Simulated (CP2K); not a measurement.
# PM6 run of VN3H6S (SMILES [NH2][V]([NH2])([NH2])=[S])

Aim: the energy difference between two shapes of VN3H6S at PM6, from 2 runs. 

The calculation is run with CP2K 2026.2.

1 further run of the same task is left out (it didn't finish).

## (1) The structure to begin with

VN3H6S has 11 atoms, charge 0, and is taken as a singlet. As SMILES, `[NH2][V]([NH2])([NH2])=[S]`. The shape comes from a force field and isn't a relaxed structure. This is one conformer, not always the lowest.

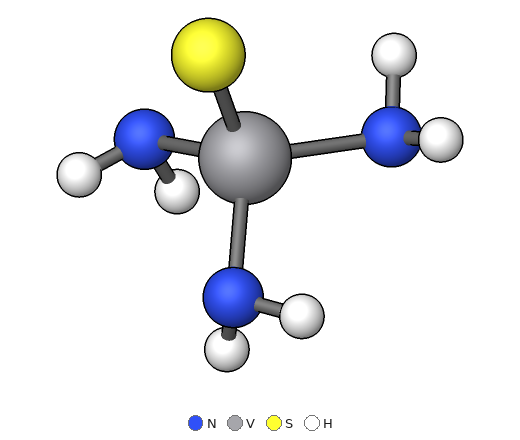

The structure, seen from a chosen angle (nitrogen blue, vanadium grey, sulfur yellow, hydrogen white).

## (2) Energy and forces at PM6

molecule.xyz reads:

```xyz
11

N     -1.387900     1.019200    -0.666700
V      0.333100     0.327500     0.043300
N     -0.053800    -0.775900     1.718800
N      1.288200    -0.846800    -1.382300
S      1.553000     1.837700     0.468500
H     -2.034000     1.288900     0.150800
H     -1.870600     0.281400    -1.186300
H      0.950200    -1.024000     2.114800
H     -0.460200    -0.116100     2.467000
H      1.142800    -0.341100    -2.260700
H      0.604600    -1.707700    -1.446700
```

molecule.inp reads:

```
&GLOBAL
  PROJECT molecule
  RUN_TYPE ENERGY_FORCE
  PRINT_LEVEL MEDIUM
&END GLOBAL

&FORCE_EVAL
  METHOD Quickstep
  &DFT
    CHARGE 0
    MULTIPLICITY 1
    &QS
      METHOD PM6
      EPS_DEFAULT 1.0E-10
      &SE
        &COULOMB
          CUTOFF [angstrom] 50
          RC_RANGE [angstrom] 0
        &END COULOMB
        &EXCHANGE
          CUTOFF [angstrom] 50
          RC_RANGE [angstrom] 0
        &END EXCHANGE
      &END SE
    &END QS
    &POISSON
      PERIODIC NONE
      POISSON_SOLVER ANALYTIC
    &END POISSON
    &SCF
      SCF_GUESS ATOMIC
      EPS_SCF 1.0E-06
      MAX_SCF 50
      &OT ON
        MINIMIZER DIIS
        PRECONDITIONER FULL_ALL
      &END OT
      &OUTER_SCF
        EPS_SCF 1.0E-06
        MAX_SCF 10
      &END OUTER_SCF
    &END SCF
    &PRINT
      &MOMENTS
        PERIODIC F
        REFERENCE COM
        MAX_MOMENT 1
      &END MOMENTS
      &MO_CUBES
        NLUMO 1
        NHOMO -1
        WRITE_CUBE F
      &END MO_CUBES
      &HIRSHFELD OFF
      &END HIRSHFELD
    &END PRINT
  &END DFT
  &SUBSYS
    &CELL
      ABC [angstrom] 15.6 15.5 16.7
      PERIODIC NONE
    &END CELL
    &TOPOLOGY
      COORD_FILE_NAME molecule.xyz
      COORD_FILE_FORMAT XYZ
      &CENTER_COORDINATES
      &END CENTER_COORDINATES
    &END TOPOLOGY
  &END SUBSYS
  &PRINT
    &FORCES ON
    &END FORCES
  &END PRINT
&END FORCE_EVAL
```

Launch:

```
OMP_NUM_THREADS=1 cp2k.psmp -i molecule.inp -o molecule.out
```

The log of the run:

```text
CP2K| version string:                                       CP2K version 2026.2
[...]
 GLOBAL| Method name                                                        CP2K
[...]
 GLOBAL| Run type                                                   ENERGY_FORCE
[...]
                             - Atoms:                                         11
[...]
                             - Spherical basis functions:                     36
[...]
 Number of electrons:                                                         32
[...]
     1 OT DIIS     0.15E+00    0.0     0.30691674       -27.0373494757 -2.70E+01
[...]
    11 OT DIIS     0.15E+00    0.0     0.00000055       -32.9914236571 -2.37E-10
  *** SCF run converged in    11 steps ***
  Core-core repulsion energy [eV]:                           2118.01818367174428
  Core Hamiltonian energy [eV]:                             -1432.41128072207766
  Two-electron integral energy [eV]:                        -3166.69839211454655
  Electronic energy [eV]:                                   -3015.76047677935094
  Total energy [eV]:                                         -897.74229310760666
  Atomic reference energy [eV]:                               901.15845670709314
  Heat of formation [kcal/mol]:                                78.77861032916294
[...]
 SE_DIPOLE| Moment [Debye]          3.52148825       2.28348500      -0.18181200
 SE_DIPOLE| Derivative [a.u.]       0.00000000       0.00000000       0.00000000
 *** WARNING in qs_scf_post_se.F:140 :: Printing of MO cube files not ***
 *** implemented for Semi-Empirical method.                           ***
 ENERGY| Total FORCE_EVAL ( QS ) energy [hartree]            -32.991423657143557
 FORCES| Atomic forces [hartree/bohr]
 FORCES|   Atom     x               y               z               |f|
 FORCES|      1 -1.88331284E-03 -2.05101119E-02  4.01910451E-02   4.51611743E-02
 FORCES|      2 -3.65727204E-02 -6.63313638E-02 -2.15932867E-02   7.87634670E-02
 FORCES|      3  3.94759438E-02  3.67354455E-02  1.17185991E-02   5.51830468E-02
 FORCES|      4 -6.00374710E-02 -3.43141934E-03  1.52171974E-02   6.20309250E-02
 FORCES|      5  3.01232740E-02  4.18455829E-02  1.04179072E-02   5.26022550E-02
 FORCES|      6  1.80455300E-02  8.02208726E-04 -2.79007322E-02   3.32375623E-02
 FORCES|      7  2.35683716E-03  9.24638379E-03  2.24769897E-04   9.54467476E-03
 FORCES|      8 -3.98444504E-02  3.70049464E-03 -1.43804194E-02   4.25214105E-02
 FORCES|      9  7.58313441E-03 -2.46044852E-02 -2.06882434E-02   3.30285942E-02
 FORCES|     10  1.18820077E-02 -4.36052052E-03  3.52210034E-03   1.31377866E-02
 FORCES|     11  2.88712276E-02  2.69077854E-02  3.27106268E-03   3.96014715E-02
 FORCES| Sum     5.55111512E-17 -3.81639165E-16  1.02001740E-15
 FORCES| Total atomic force                                       1.09048863E-15
[...]
```

It took 0.77 s on 1 thread of Arm Neoverse V1, shared host.

## (3) The distorted shape

molecule.xyz reads:

```xyz
11

N     -1.413762     1.021292    -0.674280
V      0.302386     0.353166     0.042337
N     -0.073634    -0.784387     1.702173
N      1.313929    -0.850709    -1.371814
S      1.551990     1.758615     0.458030
H     -2.028397     1.299499     0.181913
H     -1.890575     0.263513    -1.186165
H      0.935626    -1.011756     2.086793
H     -0.475387    -0.128354     2.473549
H      1.128198    -0.353334    -2.281053
H      0.610145    -1.712128    -1.466230
```

molecule.inp reads:

```
&global
 project_name molecule
 run_type ENERGY_FORCE
 print_level MEDIUM
&end global

&force_eval
 method Quickstep
 &dft
  charge 0
  multiplicity 1
  &qs
   method PM6
   eps_default 1.0E-10
   &se
    &coulomb
     cutoff [angstrom] 50
     rc_range [angstrom] 0
    &end coulomb
    &exchange
     cutoff [angstrom] 50
     rc_range [angstrom] 0
    &end exchange
   &end se
  &end qs
  &poisson
   periodic NONE
   poisson_solver ANALYTIC
  &end poisson
  ! SCF settings
  &scf
   scf_guess ATOMIC
   eps_scf 1.0E-06
   max_scf 50
   &ot ON
    minimizer DIIS
    preconditioner FULL_ALL
   &end ot
   &outer_scf
    eps_scf 1.0E-06
    max_scf 10
   &end outer_scf
  &end scf
  ! extra output
  &print
   &moments
    periodic F
    reference COM
    max_moment 1
   &end moments
   &mo_cubes
    nlumo 1
    nhomo -1
    write_cube F
   &end mo_cubes
   &hirshfeld OFF
   &end hirshfeld
  &end print
 &end dft
 &subsys
  &cell
   abc [angstrom] 15.6 15.5 16.8
   periodic NONE
  &end cell
  &topology
   coord_file_name molecule.xyz
   coord_file_format XYZ
   &center_coordinates
   &end center_coordinates
  &end topology
 &end subsys
 &print
  &forces ON
  &end forces
 &end print
&end force_eval
```

Launch:

```
OMP_NUM_THREADS=1 cp2k.psmp molecule.inp > molecule.out
```

The log of the run, shortened:

```text
CP2K| version string:                                       CP2K version 2026.2
[...]
 GLOBAL| Method name                                                        CP2K
[...]
 GLOBAL| Run type                                                   ENERGY_FORCE
[...]
                             - Atoms:                                         11
[...]
                             - Spherical basis functions:                     36
[...]
 Number of electrons:                                                         32
[...]
     1 OT DIIS     0.15E+00    0.0     0.30641849       -27.0647609720 -2.71E+01
[...]
    11 OT DIIS     0.15E+00    0.0     0.00000061       -32.9746153087 -2.86E-10
  *** SCF run converged in    11 steps ***
  Core-core repulsion energy [eV]:                           2120.75895114592186
  Core Hamiltonian energy [eV]:                             -1431.11580061340896
  Two-electron integral energy [eV]:                        -3173.85613043787271
  Electronic energy [eV]:                                   -3018.04386583234555
  Total energy [eV]:                                         -897.28491468642358
  Atomic reference energy [eV]:                               901.15845670709314
  Heat of formation [kcal/mol]:                                89.32600812380353
[...]
 SE_DIPOLE| Moment [Debye]          3.40485883       1.65250475      -0.37787033
 SE_DIPOLE| Derivative [a.u.]       0.00000000       0.00000000       0.00000000
 *** WARNING in qs_scf_post_se.F:140 :: Printing of MO cube files not ***
 *** implemented for Semi-Empirical method.                           ***
 ENERGY| Total FORCE_EVAL ( QS ) energy [hartree]            -32.974615308722946
[...]
```

Wall time 0.77 s (1 thread of Arm Neoverse V1, shared host).

## (4) What came out

Level: PM6.

| quantity | value |
| --- | --- |
| first shape: total energy | -32.99142 Eh |
| first shape: dipole moment | 4.20 D |
| first shape: heat of formation at this unrelaxed shape | 78.8 kcal/mol |
| first shape: largest force on an atom | 4.050 eV/Å |
| distorted shape: total energy | -32.97462 Eh |
| distorted shape: dipole moment | 3.80 D |
| distorted shape: heat of formation at this unrelaxed shape | 89.3 kcal/mol |
| distorted shape: largest force on an atom | 6.079 eV/Å |
| energy change with the atoms displaced | 0.457 eV |

What this shows: With the atoms displaced the energy rises by 0.46 eV (44.1 kJ/mol). The first shape isn't relaxed at this level, so the change isn't measured from a minimum. The largest force (first shape) is 4.05 eV/Å: the shape isn't a stationary point for this species at this level.
